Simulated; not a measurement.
# BiH: what a guessed cell relaxes into, part 2 of 3

Aim: relax a trial structure of BiH and see where it ends.

DFT PBE, scalar-relativistic, plane waves, PAW. Earlier steps stand in the parts before.

### 3 A loose first relaxation

The input, input.yaml:

```yaml
crystal:
  lattice:
    - [3.54501988, 0.0, 0.0]
    - [-1.77250994, 3.07007727, 0.0]
    - [0.0, 0.0, 5.84073798]
  atoms:
    - { symbol: Bi, position: [0.33333333, 0.66666667, 0.75] }
    - { symbol: Bi, position: [0.66666667, 0.33333333, 0.25] }
    - { symbol: H, position: [0.0, 0.0, 0.0] }
    - { symbol: H, position: [0.0, 0.0, 0.5] }
basis:
  ecutwfc: 420
kpoints:
  mp_grid: { grid: [6, 6, 4] }
hamiltonian:
  xc: pbe
scf:
  occupations: { method: gaussian, width: 0.1 }
  lower_state_search: "off"
output:
  forces: true
  stress: true
  eigenvalues: true
relax:
  adjacent_minimum: "off"
  f_tol: 0.04
  max_steps: 70
  cell: { stress_tol: 0.4 }
```

On the command line:

```bash
dft run input.yaml --threads 1 --pin off --max-ram 2048MiB --backend cpu --events-out ev --progress --plain --runs-dir out
```

The program printed:

```text
Warning: RAYON_NUM_THREADS=1 ignored (pool sized by the plan → 1); use --threads N
Engine: dft, aarch64-unknown-linux-gnu
Pseudopotentials: kind: paw
Pseudopotential: Bi, paw, valence charge 15, recommended cutoff 420 eV (normal), Bi.paw
Pseudopotential: H, paw, valence charge 1, recommended cutoff 420 eV (normal), H.paw
Functional definition: PBE
  parameter kappa = 0.804
  parameter beta = 0.06672455060314922
  exchange = pbe_x(kappa = kappa, mu = beta*pi^2/3)
  correlation = pbe_c(beta = beta)
Crystal: 4 atoms, lattice volume = 63.568 Å³
Basis set: ecut = 420 eV, 1237 PW (Γ), exchange–correlation on 48×48×80 points (8 copies of the dense FFT grid, shifted against one another)
Bands: 20, of which v1, the nominal top of the filled ones, is band 16 counted from 1 (15 counted from 0)
Symmetry: 24 space group operations
Space group: P63/mmc (ITA 194), of the structure as read, at distance tolerance 4.0e-5 Å
k-points: 21 of 144
Non-local potential: Bi, projectors of the file, l = 0: 2, l = 1: 2, l = 2: 2, l = 3: 2
Non-local potential: H, projectors of the file, l = 0: 2, l = 1: 1
PAW form: soft (Blöchl's): semilocal exchange-correlation on the pseudo side does not see the compensation charge
PAW one-centre angular grid: Bi, 590 points (default); XC on 64 Gauss nodes
PAW one-centre angular grid: H, 110 points (default); XC on 64 Gauss nodes
Initial density: superposition of atomic densities (neutral atoms: chi_scale 0, normalization atom), corrected by the library's trained network
Initial wavefunctions: pseudopotential atomic-orbital guess
Functional: x = pbe(κ = 0.804, μ = 0.2195149727645171), c = pbe(β = 0.06672455060314922)
SCF iter   1: F=—  HF=-24822.136092 eV  |F-HF|=—  |Δ(HF+E_count)|=         —  Δρ=2.53e-3  dr2=5.40e-3  ethr=1.77e-3  ⟨swp⟩=5.8  Hψ=1895  notcnv=0
preconditioner: auto → Resta (q_TF=auto, 2.433 Å⁻¹)  ε∞=2.9  [insulator: Δε(μ)=0.194 eV  Ē_g=18.973 eV  σ=0.100 eV  W_gap=0.64  n_scr=22 (ndim 8)  ℏωp=26.3 eV  f_vac=0.000  D(μ)=1.33/eV (n_scr^D=2)  ε∞_Penn≈2.9]
SCF iter   2: F=—  HF=-24822.133480 eV  |F-HF|=—  |Δ(HF+E_count)|=   2.61e-3  Δρ=1.03e-3  dr2=9.90e-4  ethr=1.69e-5  ⟨swp⟩=2.3  Hψ=871  notcnv=0
SCF iter   3: F=—  HF=-24822.133336 eV  |F-HF|=—  |Δ(HF+E_count)|=   1.45e-4  Δρ=3.04e-4  dr2=3.88e-5  ethr=3.09e-6  ⟨swp⟩=2.0  Hψ=512  notcnv=0
SCF iter   4: F=—  HF=-24822.133370 eV  |F-HF|=—  |Δ(HF+E_count)|=   3.40e-5  Δρ=7.16e-5  dr2=3.74e-6  ethr=1.21e-7  ⟨swp⟩=2.0  Hψ=741  notcnv=0
SCF iter   5: F=—  HF=-24822.133369 eV  |F-HF|=—  |Δ(HF+E_count)|=   4.28e-7  Δρ=2.20e-5  dr2=2.18e-7  ethr=1.17e-8  ⟨swp⟩=3.0  Hψ=790  notcnv=0
SCF iter   6: F=-24822.133369 eV  HF=-24822.133369 eV  |F-HF|=3.43e-9  |Δ(HF+E_count)|=   3.43e-8  Δρ=3.06e-6  dr2=4.12e-9  ethr=3.13e-10  ⟨swp⟩=7.3  Hψ=2044  notcnv=0
SCF 1 converged in 6 iterations: F = -24822.133369 eV  dr2 = 4.12e-9
relax step   1: F+E_penalty+E_count = -24822.13336935 eV  Δ(F+E_penalty+E_count) = +0.000e0 eV  max|allowed force component| = 1.850e-17 eV/Å  Δτ_max = 0.0000 Å  P = +4.068 GPa  Ω = 63.568 Å³  (6 SCF iters, dr2 threshold 1.00e-7 eV, accepted)
Crystal: 4 atoms, lattice volume = 73.136 Å³
Basis set: ecut = 420 eV, 1401 PW (Γ), exchange–correlation on 48×48×80 points (8 copies of the dense FFT grid, shifted against one another)
Initial density: handed on by an earlier stage of this run
Initial wavefunctions: those handed on with the density
iter 1 solved again at ethr=1.29e-4 eV; its pass at ethr=3.10e-3 eV (dr2=4.11e-2 eV) is discarded
SCF iter   1: F=—  HF=-24822.107714 eV  |F-HF|=—  |Δ(HF+E_count)|=         —  Δρ=6.94e-3  dr2=4.19e-2  ethr=1.29e-4  ⟨swp⟩=1.0  Hψ=2856  notcnv=0
preconditioner: auto → Kerker (q_TF=auto, 2.377 Å⁻¹)  [metal: Δε(μ)=0.067 eV  Ē_g=18.548 eV  σ=0.100 eV  W_gap=0.36  n_scr=22 (ndim 8)  ℏωp=24.6 eV  f_vac=0.000  D(μ)=3.11/eV (n_scr^D=22)]
SCF iter   2: F=—  HF=-24822.098037 eV  |F-HF|=—  |Δ(HF+E_count)|=   9.68e-3  Δρ=3.09e-3  dr2=9.52e-3  ethr=1.29e-4  ⟨swp⟩=1.1  Hψ=423  notcnv=0
SCF iter   3: F=—  HF=-24822.095306 eV  |F-HF|=—  |Δ(HF+E_count)|=   2.73e-3  Δρ=5.19e-4  dr2=1.65e-4  ethr=2.98e-5  ⟨swp⟩=2.0  Hψ=485  notcnv=0
SCF iter   4: F=—  HF=-24822.095366 eV  |F-HF|=—  |Δ(HF+E_count)|=   5.99e-5  Δρ=1.14e-4  dr2=9.33e-6  ethr=5.17e-7  ⟨swp⟩=2.0  Hψ=501  notcnv=0
SCF iter   5: F=—  HF=-24822.095366 eV  |F-HF|=—  |Δ(HF+E_count)|=   5.84e-7  Δρ=2.89e-5  dr2=6.73e-7  ethr=2.91e-8  ⟨swp⟩=3.0  Hψ=790  notcnv=0
SCF iter   6: F=-24822.095366 eV  HF=-24822.095366 eV  |F-HF|=3.72e-9  |Δ(HF+E_count)|=   1.98e-7  Δρ=7.80e-6  dr2=4.31e-8  ethr=1.25e-9  ⟨swp⟩=5.9  Hψ=1741  notcnv=0
SCF 2 converged in 6 iterations: F = -24822.095366 eV  dr2 = 4.31e-8
relax step   2: F+E_penalty+E_count = -24822.09536640 eV  Δ(F+E_penalty+E_count) = +3.800e-2 eV  max|allowed force component| = 8.674e-18 eV/Å  Δτ_max = 0.0000 Å  P = -4.136 GPa  Ω = 73.136 Å³  energy of the carried Pulay correction = -4.706e-3 eV  (6 SCF iters, dr2 threshold 4.00e-7 eV, rejected (line search))
Crystal: 4 atoms, lattice volume = 67.995 Å³
Basis set: ecut = 420 eV, 1315 PW (Γ), exchange–correlation on 48×48×80 points (8 copies of the dense FFT grid, shifted against one another)
iter 1 solved again at ethr=2.51e-5 eV; its pass at ethr=3.10e-3 eV (dr2=8.03e-3 eV) is discarded
SCF iter   1: F=—  HF=-24822.179258 eV  |F-HF|=—  |Δ(HF+E_count)|=         —  Δρ=3.28e-3  dr2=8.19e-3  ethr=2.51e-5  ⟨swp⟩=2.0  Hψ=2447  notcnv=0
preconditioner: auto → Resta (q_TF=auto, 2.406 Å⁻¹)  ε∞=2.8  [insulator: Δε(μ)=0.129 eV  Ē_g=18.734 eV  σ=0.100 eV  W_gap=0.56  n_scr=22 (ndim 8)  ℏωp=25.5 eV  f_vac=0.000  D(μ)=1.87/eV (n_scr^D=10)  ε∞_Penn≈2.8]
SCF iter   2: F=—  HF=-24822.176978 eV  |F-HF|=—  |Δ(HF+E_count)|=   2.28e-3  Δρ=1.10e-3  dr2=9.76e-4  ethr=2.51e-5  ⟨swp⟩=1.5  Hψ=433  notcnv=0
SCF iter   3: F=—  HF=-24822.176710 eV  |F-HF|=—  |Δ(HF+E_count)|=   2.68e-4  Δρ=1.87e-4  dr2=1.53e-5  ethr=3.05e-6  ⟨swp⟩=2.0  Hψ=490  notcnv=0
SCF iter   4: F=—  HF=-24822.176739 eV  |F-HF|=—  |Δ(HF+E_count)|=   2.94e-5  Δρ=2.25e-5  dr2=3.21e-7  ethr=4.79e-8  ⟨swp⟩=2.0  Hψ=536  notcnv=0
SCF iter   5: F=—  HF=-24822.176714 eV  |F-HF|=—  |Δ(HF+E_count)|=   2.59e-5  Δρ=4.47e-6  dr2=7.16e-9  ethr=1.00e-9  ⟨swp⟩=2.2  Hψ=742  notcnv=0
SCF iter   6: F=-24822.176714 eV  HF=-24822.176714 eV  |F-HF|=9.09e-11  |Δ(HF+E_count)|=   8.21e-9  Δρ=6.51e-7  dr2=3.13e-10  ethr=8.00e-12  ⟨swp⟩=5.1  Hψ=1660  notcnv=0
SCF 3 converged in 6 iterations: F = -24822.176714 eV  dr2 = 3.13e-10
relax step   3: F+E_penalty+E_count = -24822.17671362 eV  Δ(F+E_penalty+E_count) = -4.334e-2 eV  max|allowed force component| = 1.619e-17 eV/Å  Δτ_max = 0.0000 Å  P = -0.494 GPa  Ω = 67.995 Å³  energy of the carried Pulay correction = -2.261e-3 eV  (6 SCF iters, accepted)
Crystal: 4 atoms, lattice volume = 67.549 Å³
iter 1 solved again at ethr=2.46e-7 eV; its pass at ethr=3.10e-3 eV (dr2=7.86e-5 eV) is discarded
SCF iter   1: F=—  HF=-24822.179150 eV  |F-HF|=—  |Δ(HF+E_count)|=         —  Δρ=3.01e-4  dr2=7.52e-5  ethr=2.46e-7  ⟨swp⟩=3.0  Hψ=2643  notcnv=0
preconditioner: auto → Kerker (q_TF=auto, 2.409 Å⁻¹)  [metal: Δε(μ)=0.079 eV  Ē_g=18.816 eV  σ=0.100 eV  W_gap=0.39  n_scr=22 (ndim 8)  ℏωp=25.6 eV  f_vac=0.000  D(μ)=2.19/eV (n_scr^D=22)]
SCF iter   2: F=—  HF=-24822.179151 eV  |F-HF|=—  |Δ(HF+E_count)|=   4.49e-7  Δρ=1.67e-4  dr2=2.66e-5  ethr=2.35e-7  ⟨swp⟩=1.0  Hψ=420  notcnv=0
SCF iter   3: F=—  HF=-24822.179144 eV  |F-HF|=—  |Δ(HF+E_count)|=   7.01e-6  Δρ=3.64e-5  dr2=1.27e-6  ethr=8.30e-8  ⟨swp⟩=1.8  Hψ=455  notcnv=0
SCF iter   4: F=-24822.179144 eV  HF=-24822.179144 eV  |F-HF|=4.67e-9  |Δ(HF+E_count)|=   1.48e-7  Δρ=6.98e-6  dr2=2.52e-8  ethr=1.25e-9  ⟨swp⟩=5.8  Hψ=1750  notcnv=0
SCF 4 converged in 4 iterations: F = -24822.179144 eV  dr2 = 2.52e-8
relax step   4: F+E_penalty+E_count = -24822.17914354 eV  Δ(F+E_penalty+E_count) = -2.430e-3 eV  max|allowed force component| = 1.388e-17 eV/Å  Δτ_max = 0.0000 Å  P = -0.050 GPa  Ω = 67.549 Å³  energy of the carried Pulay correction = -2.038e-3 eV  (4 SCF iters, dr2 threshold 4.00e-7 eV, accepted)
Crystal: 4 atoms, lattice volume = 67.697 Å³
Basis set: ecut = 420 eV, 1327 PW (Γ), exchange–correlation on 48×48×80 points (8 copies of the dense FFT grid, shifted against one another)
iter 1 solved again at ethr=2.50e-6 eV; its pass at ethr=3.10e-3 eV (dr2=8.01e-4 eV) is discarded
SCF iter   1: F=—  HF=-24822.198119 eV  |F-HF|=—  |Δ(HF+E_count)|=         —  Δρ=8.80e-4  dr2=8.50e-4  ethr=2.50e-6  ⟨swp⟩=2.2  Hψ=2725  notcnv=0
preconditioner: auto → Kerker (q_TF=auto, 2.408 Å⁻¹)  [metal: Δε(μ)=0.099 eV  Ē_g=18.798 eV  σ=0.100 eV  W_gap=0.49  n_scr=22 (ndim 8)  ℏωp=25.5 eV  f_vac=0.000  D(μ)=1.73/eV (n_scr^D=10)]
SCF iter   2: F=—  HF=-24822.197944 eV  |F-HF|=—  |Δ(HF+E_count)|=   1.75e-4  Δρ=5.05e-4  dr2=3.15e-4  ethr=2.50e-6  ⟨swp⟩=1.0  Hψ=420  notcnv=0
SCF iter   3: F=—  HF=-24822.197879 eV  |F-HF|=—  |Δ(HF+E_count)|=   6.51e-5  Δρ=1.17e-4  dr2=1.45e-5  ethr=9.86e-7  ⟨swp⟩=1.9  Hψ=467  notcnv=0
SCF iter   4: F=-24822.197876 eV  HF=-24822.197876 eV  |F-HF|=2.50e-8  |Δ(HF+E_count)|=   2.99e-6  Δρ=2.14e-5  dr2=2.82e-7  ethr=1.25e-9  ⟨swp⟩=4.8  Hψ=2232  notcnv=0
SCF 5 converged in 4 iterations: F = -24822.197876 eV  dr2 = 2.82e-7
relax step   5: F+E_penalty+E_count = -24822.19787631 eV  Δ(F+E_penalty+E_count) = -1.873e-2 eV  max|allowed force component| = 2.544e-17 eV/Å  Δτ_max = 0.0000 Å  P = -0.019 GPa  Ω = 67.697 Å³  energy of the carried Pulay correction = -2.105e-3 eV  (4 SCF iters, dr2 threshold 4.00e-7 eV, accepted)
Crystal: 4 atoms, lattice volume = 68.127 Å³
Basis set: ecut = 420 eV, 1351 PW (Γ), exchange–correlation on 48×48×80 points (8 copies of the dense FFT grid, shifted against one another)
iter 1 solved again at ethr=2.25e-6 eV; its pass at ethr=3.10e-3 eV (dr2=7.19e-4 eV) is discarded
SCF iter   1: F=—  HF=-24822.215862 eV  |F-HF|=—  |Δ(HF+E_count)|=         —  Δρ=1.18e-3  dr2=8.21e-4  ethr=2.25e-6  ⟨swp⟩=2.9  Hψ=2990  notcnv=0
preconditioner: auto → Resta (q_TF=auto, 2.405 Å⁻¹)  ε∞=2.8  [insulator: Δε(μ)=0.174 eV  Ē_g=18.771 eV  σ=0.100 eV  W_gap=0.69  n_scr=22 (ndim 8)  ℏωp=25.4 eV  f_vac=0.000  D(μ)=1.82/eV (n_scr^D=8)  ε∞_Penn≈2.8]
SCF iter   2: F=—  HF=-24822.215721 eV  |F-HF|=—  |Δ(HF+E_count)|=   1.41e-4  Δρ=6.20e-4  dr2=2.22e-4  ethr=2.25e-6  ⟨swp⟩=1.0  Hψ=420  notcnv=0
SCF iter   3: F=—  HF=-24822.215716 eV  |F-HF|=—  |Δ(HF+E_count)|=   5.48e-6  Δρ=6.05e-5  dr2=2.43e-6  ethr=6.95e-7  ⟨swp⟩=2.4  Hψ=640  notcnv=0
SCF iter   4: F=-24822.215716 eV  HF=-24822.215716 eV  |F-HF|=2.16e-9  |Δ(HF+E_count)|=   8.20e-7  Δρ=1.45e-5  dr2=1.54e-7  ethr=1.25e-9  ⟨swp⟩=6.8  Hψ=2012  notcnv=0
SCF 6 converged in 4 iterations: F = -24822.215716 eV  dr2 = 1.54e-7
relax step   6: F+E_penalty+E_count = -24822.21571646 eV  Δ(F+E_penalty+E_count) = -1.784e-2 eV  max|allowed force component| = 1.735e-18 eV/Å  Δτ_max = 0.0000 Å  P = -0.249 GPa  Ω = 68.127 Å³  energy of the carried Pulay correction = -2.296e-3 eV  (4 SCF iters, dr2 threshold 4.00e-7 eV, accepted)
Crystal: 4 atoms, lattice volume = 67.851 Å³
iter 1 solved again at ethr=3.16e-7 eV; its pass at ethr=3.10e-3 eV (dr2=1.01e-4 eV) is discarded
SCF iter   1: F=—  HF=-24822.223585 eV  |F-HF|=—  |Δ(HF+E_count)|=         —  Δρ=4.60e-4  dr2=1.25e-4  ethr=3.16e-7  ⟨swp⟩=3.1  Hψ=2908  notcnv=0
preconditioner: auto → Resta (q_TF=auto, 2.407 Å⁻¹)  ε∞=2.8  [insulator: Δε(μ)=0.246 eV  Ē_g=18.782 eV  σ=0.100 eV  W_gap=0.76  n_scr=22 (ndim 8)  ℏωp=25.5 eV  f_vac=0.000  D(μ)=1.53/eV (n_scr^D=8)  ε∞_Penn≈2.8]
SCF iter   2: F=—  HF=-24822.223550 eV  |F-HF|=—  |Δ(HF+E_count)|=   3.55e-5  Δρ=2.15e-4  dr2=2.53e-5  ethr=3.16e-7  ⟨swp⟩=1.5  Hψ=433  notcnv=0
SCF iter   3: F=—  HF=-24822.223547 eV  |F-HF|=—  |Δ(HF+E_count)|=   2.62e-6  Δρ=3.81e-5  dr2=8.12e-7  ethr=7.91e-8  ⟨swp⟩=2.0  Hψ=503  notcnv=0
SCF iter   4: F=-24822.223547 eV  HF=-24822.223547 eV  |F-HF|=8.68e-9  |Δ(HF+E_count)|=   1.49e-7  Δρ=6.16e-6  dr2=2.92e-8  ethr=1.25e-9  ⟨swp⟩=5.6  Hψ=1783  notcnv=0
SCF 7 converged in 4 iterations: F = -24822.223547 eV  dr2 = 2.92e-8
relax step   7: F+E_penalty+E_count = -24822.22354712 eV  Δ(F+E_penalty+E_count) = -7.831e-3 eV  max|allowed force component| = 1.850e-17 eV/Å  Δτ_max = 0.0000 Å  P = -0.093 GPa  Ω = 67.851 Å³  energy of the carried Pulay correction = -2.167e-3 eV  (4 SCF iters, dr2 threshold 4.00e-7 eV, accepted)
Basis set: ecut = 420 eV, 1327 PW (Γ), exchange–correlation on 50×50×80 points (8 copies of the dense FFT grid, shifted against one another)
Initial wavefunctions: pseudopotential atomic-orbital guess (no wavefunctions were taken with the density)
iter 1 solved again at ethr=9.55e-8 eV; its pass at ethr=3.10e-3 eV (dr2=3.06e-5 eV) is discarded
SCF iter   1: F=—  HF=-24822.224674 eV  |F-HF|=—  |Δ(HF+E_count)|=         —  Δρ=6.28e-4  dr2=8.11e-6  ethr=9.55e-8  ⟨swp⟩=3.8  Hψ=3237  notcnv=0
preconditioner: auto → Resta (q_TF=auto, 2.407 Å⁻¹)  ε∞=2.8  [insulator: Δε(μ)=0.246 eV  Ē_g=18.783 eV  σ=0.100 eV  W_gap=0.76  n_scr=22 (ndim 8)  ℏωp=25.5 eV  f_vac=0.000  D(μ)=1.53/eV (n_scr^D=8)  ε∞_Penn≈2.8]
SCF iter   2: F=—  HF=-24822.225724 eV  |F-HF|=—  |Δ(HF+E_count)|=   1.05e-3  Δρ=3.17e-4  dr2=1.97e-6  ethr=2.53e-8  ⟨swp⟩=2.0  Hψ=473  notcnv=0
SCF iter   3: F=—  HF=-24822.226088 eV  |F-HF|=—  |Δ(HF+E_count)|=   3.64e-4  Δρ=1.08e-5  dr2=9.02e-9  ethr=6.17e-9  ⟨swp⟩=2.0  Hψ=491  notcnv=0
SCF iter   4: F=-24822.226088 eV  HF=-24822.226088 eV  |F-HF|=4.73e-9  |Δ(HF+E_count)|=   2.99e-7  Δρ=1.47e-6  dr2=2.13e-10  ethr=8.00e-12  ⟨swp⟩=5.9  Hψ=1886  notcnv=0
SCF 8 converged in 4 iterations: F = -24822.226088 eV  dr2 = 2.13e-10
relax step   8: F+E_penalty+E_count = -24822.22608843 eV  Δ(F+E_penalty+E_count) = -2.541e-3 eV  max|allowed force component| = 3.701e-17 eV/Å  Δτ_max = 0.0000 Å  P = -0.080 GPa  Ω = 67.851 Å³  stress off target by 9.11e-2 GPa  SCF on the basis re-selected at this cell (its energy is not comparable with the rows above)  (4 SCF iters)
basis re-selected at this cell: Δ(F+E_penalty+E_count) = -2.541e-3 eV, ΔP = +0.013 GPa vs the last step (what re-selecting the basis moved, of the pressure what is left beyond the Pulay correction that the steps carried, after the strain that the cell walked since its last selection, with what the two solves' SCF thresholds leave and, on support functions, any second-order correction that the steps lacked; it is no measure of the basis error at this ecutwfc). The dense FFT grid was sized anew with the basis: this SCF ran on 25×25×40 points, the steps before it on 24×24×40, so part of this shift can come from that change (see relax.cell in the input reference). This SCF's stress stands 9.11e-2 GPa from its target on what of the cell is left free (relax.cell.stress_tol is 4.00e-1 GPa) and its largest allowed force component is 3.70e-17 eV/Å (relax.f_tol is 4.00e-2 eV/Å): within both
SCF converged after 4 iterations
Free energy (F): -24822.226088 eV
Harris-Foulkes:  -24822.226088 eV  (|F-HF|=4.73e-9)
Internal energy: -24822.218464 eV  (E = F + TS)
E sigma→0 (E₀):  -24822.222276 eV
Entropy (-TS):   -0.007624 eV (-1.906 meV/atom)
Fermi energy:    11.196066 eV
--- Per-component energies (eV) ---
  E_band       = -175.630849
  E_kinetic    = 627.886625
  E_local      = -2823.462218  (includes V_loc(G=0)·N_el)
  E_nonlocal   = 1124.097088
  E_hartree    = 890.064212
  E_xc         = -320.337241
  E_vxc        = -311.385806  (∫ρ·V_xc dr)
  E_paw        = -21326.656862  (= ΣΔE_a)
  E_vpaw       = -572.892326  (= ΣTr[D̂ρ^β])
  E_aug_tail   = -0.002674  (compensation charges beyond the density's cutoff)
  E_ewald      = -2993.807393
  E_smearing   = -0.007624  (= −TS)
  E_closure    = 0.000000  (closes the sum)
  Σ components = -24822.226088   (vs F -24822.226088, Δ=0.00e0)
--- Forces (eV/Å), atoms counted from 1 ---
  atom   1  Bi     0.00000000    -0.00000000    -0.00000000
  atom   2  Bi    -0.00000000     0.00000000     0.00000000
  atom   3  H     -0.00000000     0.00000000    -0.00000000
  atom   4  H      0.00000000    -0.00000000     0.00000000
  max |Σ_I F_I| component: 2.31e-18 eV/Å
--- Stress (GPa, compression-positive) ---
       -0.091142       0.000000       0.000000
        0.000000      -0.091142      -0.000000
        0.000000      -0.000000      -0.057979
  P = ⅓ Tr σ = -0.0801 GPa (-0.801 kbar)
--- Band table (eV; the first three rows and the last of 21) ---
  k-point 0: bands = ["-12.0549", "-12.0549", "-12.0468", "-12.0459", "-12.0459", "-12.0390", "-12.0384", "-12.0384", "-11.9467", "-11.9467", "-2.6011", "0.7102", "4.4269", "10.8314", "13.2324", "13.2324", "14.4954", "14.5689", "14.5689", "15.9714"]
  k-point 1: bands = ["-12.0673", "-12.0673", "-12.0535", "-12.0535", "-12.0450", "-12.0395", "-12.0113", "-12.0113", "-11.9539", "-11.9539", "-2.3148", "-0.2035", "5.8357", "10.3797", "13.4307", "13.4307", "14.1533", "14.3927", "14.3927", "14.4986"]
  k-point 2: bands = ["-12.0662", "-12.0662", "-12.0662", "-12.0662", "-12.0416", "-12.0416", "-11.9768", "-11.9768", "-11.9768", "-11.9768", "-1.4746", "-1.4746", "8.4043", "8.4043", "13.7428", "13.7428", "13.9194", "13.9194", "13.9194", "13.9194"]
  k-point 20: bands = ["-12.0665", "-12.0665", "-12.0223", "-12.0223", "-12.0133", "-12.0133", "-12.0104", "-12.0104", "-11.9458", "-11.9458", "0.9049", "0.9049", "5.7370", "5.7370", "7.1416", "7.1416", "13.9048", "13.9048", "14.0377", "14.0377"]
--- Relaxed structure (7 steps of the walk, 6 accepted, 1 SCFs on fresh bases) ---
  F+E_penalty+E_count = -24822.22608843 eV   max|allowed force component| = 3.701e-17 eV/Å   (the final SCF, on the basis selected at the relaxed cell)
  cell:  # Å, volume = 67.8507 Å³
    - [3.71771820190873, -1.1404843573927402e-34, 0.0]
    - [-1.858859100954365, 3.2196384069647643, 0.0]
    - [0.0, 0.0, 5.668535280398822]
  atoms:
    - { symbol: Bi, position: [0.33333333333333326, 0.6666666666666665, 0.7500000000000001] }
    - { symbol: Bi, position: [0.6666666666666667, 0.33333333333333326, 0.25000000000000006] }
    - { symbol: H, position: [1.0244317635248402e-33, 2.957321297699414e-34, 3.0161423385177996e-37] }
    - { symbol: H, position: [1.0091297727415171e-33, 2.795589598501932e-34, 0.5000000000000001] }
```

It took 12 s on 1 thread of Arm Neoverse V1, shared host; peak memory 0.32 GiB.

The steps of the relaxation:

```
step  energy from step 1 (eV/cell)  largest force component (eV/Å)  pressure (GPa)  volume (Å³)
   1                        0.0000                          0.0000            4.07        63.57
   2                        0.0380                          0.0000           -4.14        73.14
   3                       -0.0433                          0.0000           -0.49        68.00
   4                       -0.0458                          0.0000           -0.05        67.55
   5                       -0.0645                          0.0000           -0.02        67.70
   6                       -0.0823                          0.0000           -0.25        68.13
   7                       -0.0902                          0.0000           -0.09        67.85
   8                       -0.0927                          0.0000           -0.08        67.85
```

Step 1 is the start. Step 8 repeats the geometry before it on a plane-wave basis chosen anew for that cell, so its energy need not be comparable with the rows above. Step 2 was tried and not accepted.

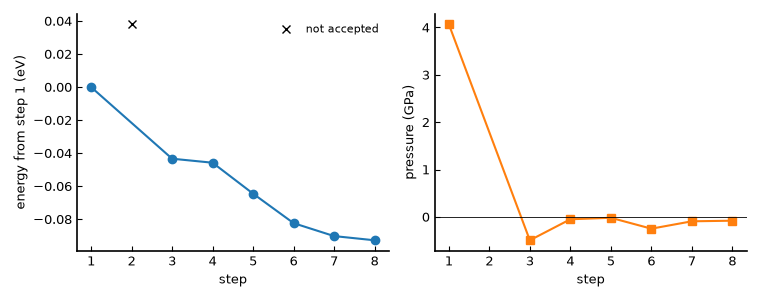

Energy and pressure along the relaxation.

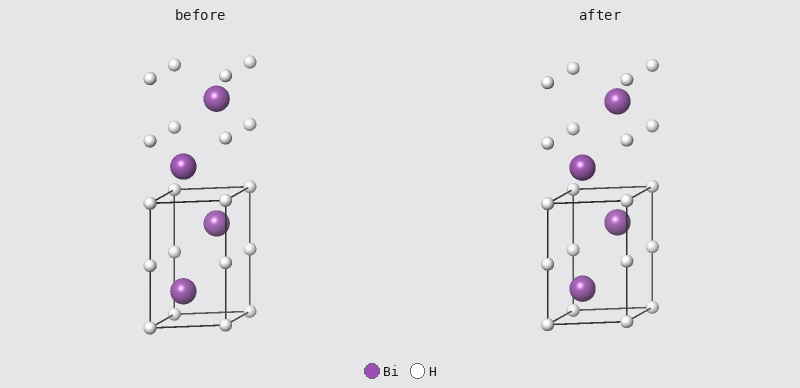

The structure before (left) and after (right) the relaxation, drawn at the same scale.

|  | before | after | change |
| --- | --- | --- | --- |
| a (Å) | 3.545 | 3.718 | +4.9 % |
| b (Å) | 3.545 | 3.718 | +4.9 % |
| c (Å) | 5.841 | 5.669 | -2.9 % |
| volume (Å³/atom) | 15.89 | 16.96 | +6.7 % |
| shortest distance (Å) | 2.514 | 2.572 | +2.3 % |
| space group (0.01 Å) | P6_3/mmc | P6_3/mmc | same |

The run keeps the 24 symmetry operations of the start, so it could not have lowered the symmetry.

(Continued in part 3 of 3.)
